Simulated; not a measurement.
# Pt: field-gradient calculation

- system: Pt (R-3m, 1 atom in the cell)
- method: DFT, PBE, all-electron PAW with datasets made for the crystal, scalar-relativistic, no spin polarisation

It belongs to a series of runs on one base structure; here: equal xy, yz and zx shear strains of +3 %, crystal datasets.

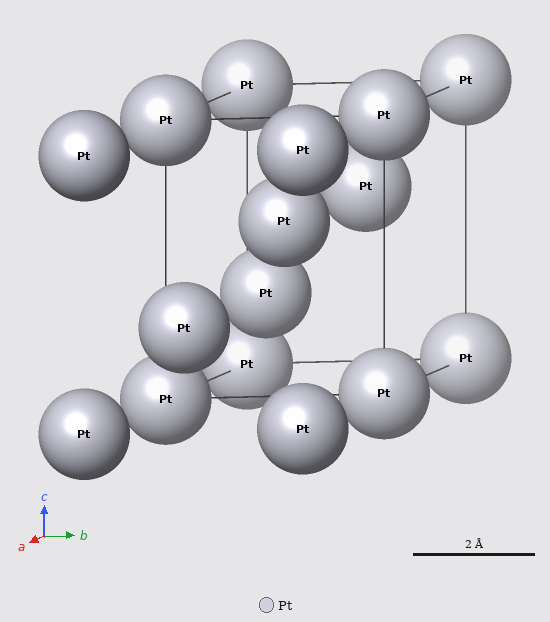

**Figure 1.** The structure (spheres-only view of the cell 3 times as large as that of the calculation, set on its symmetry axes, repeated 2 × 1 × 1, seen slightly off an axis). An atom can appear more than once, as a periodic image.

The input:
```yaml
crystal:
  lattice:
    - [2.6248497688, 0.0393727465, 0.0393727465]
    - [0.0393727465, 2.6248497688, 0.0393727465]
    - [0.0393727465, 0.0393727465, 2.6248497688]
  atoms:
    - { symbol: Pt, position: [0.0, 0.0, 0.0] }
kpoints:
  mp_grid: { grid: [12, 12, 12] }
scf:
  occupations: { method: fermi_dirac, width: 0.08 }
hamiltonian:
  xc: pbe
  pseudopotentials: { kind: all_electron, datasets: crystal }
output:
  forces: true
  stress: true
  eigenvalues: true
  efg: { contact_densities: true }
```

Hardware: 1 thread of Arm Neoverse V1, 24 GiB of memory available, shared host.

Run as:
```bash
dft run input.yaml --threads 1 --pin off --max-ram 2048MiB --backend cpu --events-out ev --progress --plain --runs-dir out
```

The program's output:
```
hamiltonian.pseudopotentials.datasets: crystal makes datasets for this crystal and solves the spheres of its atoms anew in each pass: cutoff 300.0 eV, the density's 1200.0 eV; recipe f8d4ba2cba80.33, for an error of 0.50 meV an atom under PBE, 0.5 meV for the cell; an energy difference from a run of another recipe may be off by several times the error for the cell, under r2SCAN by more, where some 0.1 meV an atom stays at smaller errors; Pt in spheres of 1.312 Å, 10 of its electrons in bands, 8 on its site; only band paths and densities of states list, in semicore columns, the levels of the semicore shells that are solved separately: 5s of Pt, 5p of Pt
Pt: output.efg is read without spin–orbit coupling, which moves field gradients at and beside such atoms by some per cent and up to a factor of two; PAW files take it under magnetization.noncollinear and magnetization.spin_orbit
Engine: dft, aarch64-unknown-linux-gnu
Pseudopotentials: kind: all_electron
Pseudopotential: Pt, paw, valence charge 18, recommended cutoff 300 eV (normal), crystal/all_electron/pbe/scalar/gaussian/Pt, Koelling and Harmon's equation, gaussian nucleus
Functional definition: PBE
  parameter kappa = 0.804
  parameter beta = 0.06672455060314922
  exchange = pbe_x(kappa = kappa, mu = beta*pi^2/3)
  correlation = pbe_c(beta = beta)
Crystal: 1 atoms, lattice volume = 18.073 Å³
Basis set: ecut = 300 eV, 215 PW (Γ), exchange–correlation on 30×30×30 points (8 copies of the dense FFT grid, shifted against one another)
Bands: 9, of which v1, the nominal top of the filled ones, is band 5 counted from 1 (4 counted from 0)
Symmetry: 12 space group operations
Space group: R-3m (ITA 166), of the structure as read, at distance tolerance 2.6e-5 Å
k-points: 189 of 1728
Non-local potential: Pt, projectors of the file, l = 0: 1, l = 1: 1, l = 2: 2
PAW form: soft (Blöchl's): semilocal exchange-correlation on the pseudo side does not see the compensation charge
PAW one-centre angular grid: Pt, 590 points (default); XC on its mesh's 1801 points in the sphere
Initial density: superposition of atomic densities (neutral atoms: chi_scale 0, normalization atom)
Initial wavefunctions: pseudopotential atomic-orbital guess
Functional: x = pbe(κ = 0.804, μ = 0.2195149727645171), c = pbe(β = 0.06672455060314922)
iter 1 solved again at ethr=1.62e-2 eV; its pass at ethr=1.00e-1 eV (dr2=1.62e0 eV) is discarded
SCF iter   1: F=—  HF=-500957.267215 eV  |F-HF|=—  |Δ(HF+E_count)|=         —  Δρ=9.57e-2  dr2=1.65e0  ethr=1.62e-2  ⟨swp⟩=2.2  Hψ=10324  notcnv=0
preconditioner: auto → none  [metal: Δε(μ)=0.036 eV  Ē_g=12.415 eV  σ=0.080 eV  W_gap=0.11  n_scr=6 (ndim 8)  ℏωp=27.6 eV  f_vac=0.000  D(μ)=1.28/eV (n_scr^D=18)  sad-step TF]
SCF iter   2: F=—  HF=-500957.035704 eV  |F-HF|=—  |Δ(HF+E_count)|=   2.32e-1  Δρ=5.14e-2  dr2=4.99e-1  ethr=1.62e-2  ⟨swp⟩=2.7  Hψ=3542  notcnv=0
SCF iter   3: F=—  HF=-500956.887616 eV  |F-HF|=—  |Δ(HF+E_count)|=   1.48e-1  Δρ=2.70e-2  dr2=1.21e-1  ethr=4.99e-3  ⟨swp⟩=3.3  Hψ=4842  notcnv=0  defer=3
iter 4 solved again at ethr=1.62e-5 eV; its pass at ethr=1.21e-3 eV (dr2=1.62e-3 eV) is discarded
SCF iter   4: F=—  HF=-500956.885642 eV  |F-HF|=—  |Δ(HF+E_count)|=   1.97e-3  Δρ=3.26e-3  dr2=1.69e-3  ethr=1.62e-5  ⟨swp⟩=2.0  Hψ=8100  notcnv=0
SCF iter   5: F=—  HF=-500956.886935 eV  |F-HF|=—  |Δ(HF+E_count)|=   1.29e-3  Δρ=2.10e-3  dr2=7.51e-4  ethr=1.62e-5  ⟨swp⟩=2.5  Hψ=2839  notcnv=0
SCF iter   6: F=—  HF=-500956.886998 eV  |F-HF|=—  |Δ(HF+E_count)|=   6.32e-5  Δρ=2.04e-4  dr2=7.52e-6  ethr=7.51e-6  ⟨swp⟩=2.6  Hψ=4212  notcnv=0
SCF iter   7: F=—  HF=-500956.887010 eV  |F-HF|=—  |Δ(HF+E_count)|=   1.18e-5  Δρ=6.42e-5  dr2=7.02e-7  ethr=7.52e-8  ⟨swp⟩=3.1  Hψ=3376  notcnv=0
SCF iter   8: F=-500956.887010 eV  HF=-500956.887010 eV  |F-HF|=6.23e-9  |Δ(HF+E_count)|=   2.33e-8  Δρ=9.87e-6  dr2=1.47e-8  ethr=7.02e-9  ⟨swp⟩=2.5  Hψ=2846  notcnv=0
SCF 1 converged in 8 iterations: F = -500956.887009 eV  dr2 = 1.47e-8
  Residual-converged pass: ⟨swp⟩=3.8  Hψ=3971  notcnv=0  max |occ|·‖R‖ = 3.7e-6 eV (tolerance 3.7e-6 eV)  dr2=1.56e-8  dr2_onsite=1.29e-8  max |Δocc| = 1.8e-9
  greatest PAW one-centre occupation: 0.791 electrons in one spin orbital (limit 2), on the Pt atom at site 0 (counted from 0), in its partial waves of l = 2
```

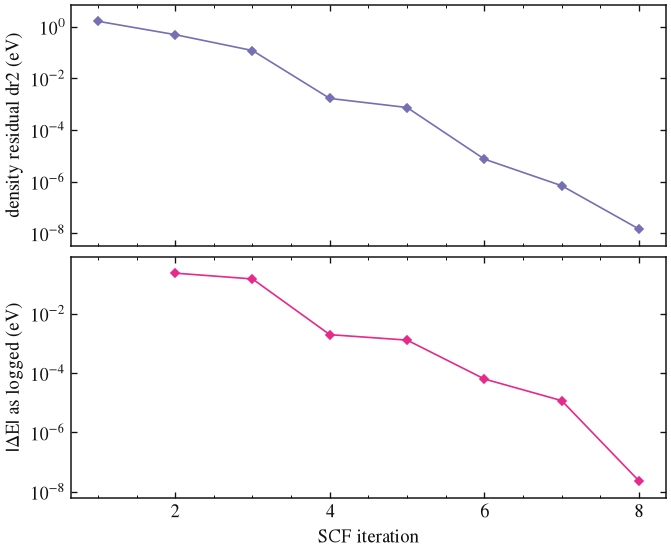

**Figure 2.** Convergence of the self-consistent field: density residual dr2 and size of the energy change against the SCF iteration. The residual falls at every step.

```
SCF converged after 8 iterations
Free energy (F): -500956.887009 eV
Harris-Foulkes:  -500956.887009 eV  (|F-HF|=6.23e-9)
Internal energy: -500956.858985 eV  (E = F + TS)
E sigma→0 (E₀):  -500956.872997 eV
Entropy (-TS):   -0.028024 eV (-28.024 meV/atom)
Past the cutoff: the bands carry plane waves up to 1.75 times it, of which those up to 1.5 times it add -0.000328 eV an atom, each by itself; the spheres take 0.000360 eV an atom off the energy for waves past 1.75 times it
By the cutoff:   a pressure is off by up to 0.009 GPa (1.2 times the spheres' own share and the shells' term, over an atom's volume, and 0.004 GPa: a bound that held against runs at twice the plane waves)
Past the cutoffs: a stress includes 0.0043 GPa for waves and charges beyond them, in addition to the slope of what the spheres take
In the spheres:  the bands' charges fall short by 5.5e-7 e at most (sound up to 1e-3), those of shells solved beside the bands by 4.7e-7 e (sound up to 5e-4)
Fermi energy:    22.846929 eV
--- Per-component energies (eV) ---
  E_band       = 198.888407
  E_kinetic    = 199.584338
  E_local      = -1418.854489  (includes V_loc(G=0)·N_el)
  E_nonlocal   = 175.858605
  E_hartree    = 724.848876
  E_xc         = -103.971540
  E_vxc        = -115.914390  (∫ρ·V_xc dr)
  E_paw        = -503720.829795  (= ΣΔE_a)
  E_vpaw       = -5800.480802  (= ΣTr[D̂ρ^β])
  E_ewald      = -2522.498703
  E_smearing   = -0.028024  (= −TS)
  E_closure    = 5709.003724  (closes the sum)
  Σ components = -500956.887009   (vs F -500956.887009, Δ=0.00e0)
  The terms above E_closure are by the made datasets' own strengths, without shells solved beside the bands.
--- Forces (eV/Å), atoms counted from 1 ---
  atom   1  Pt    -0.00000000    -0.00000000     0.00000000
  max |Σ_I F_I| component: 4.93e-32 eV/Å
--- Stress (GPa, compression-positive) ---
        0.008467      -0.169243      -0.169243
       -0.169243       0.008467      -0.169243
       -0.169243      -0.169243       0.008467
  P = ⅓ Tr σ = 0.0085 GPa (0.085 kbar)
  It holds what live shells' own plane waves past their cutoff add
--- PAW observables at the nuclei: V_zz in 10²¹ V/m², potentials from the cell's mean, atoms counted from 1 ---
  atom   1  Pt V_zz =    -1.673570   η = 0.0000   by run symmetry: allowed
            electrostatic potential = -16123.700908 V   contact ρ = 12077666.781770 e/Å³
--- Band table (eV; the first three rows and the last of 189) ---
  k-point 0: bands = ["14.5169", "17.2950", "17.2950", "23.1554", "23.1554", "23.2055", "37.8276"]
  k-point 1: bands = ["14.7118", "17.3306", "17.4688", "22.9819", "23.0152", "23.1884", "36.7735"]
  k-point 2: bands = ["15.2304", "17.4295", "18.0147", "22.5377", "22.5803", "23.2229", "34.4102"]
  k-point 188: bands = ["17.9419", "18.2046", "18.2046", "24.9359", "24.9359", "31.9578", "33.1167"]
```

Results in brief:

- outcome: converged
- space group (tolerance 0.01 Å): R-3m (166)
- electrons in bands (core shells apart): 10
- free energy: −500956.8870 eV
- Fermi energy: 22.847 eV
- pressure: 0.01 GPa
- field gradient V_zz (10²¹ V/m²): Pt −1.67
- largest force (length of the vector): under 0.001 eV/Å
- wall time: 9.6 s
- peak memory: 0.44 GiB

Remarks:

Warnings of the run: the field gradients leave out spin–orbit coupling. Spin–orbit coupling is left out, which matters for Pt.
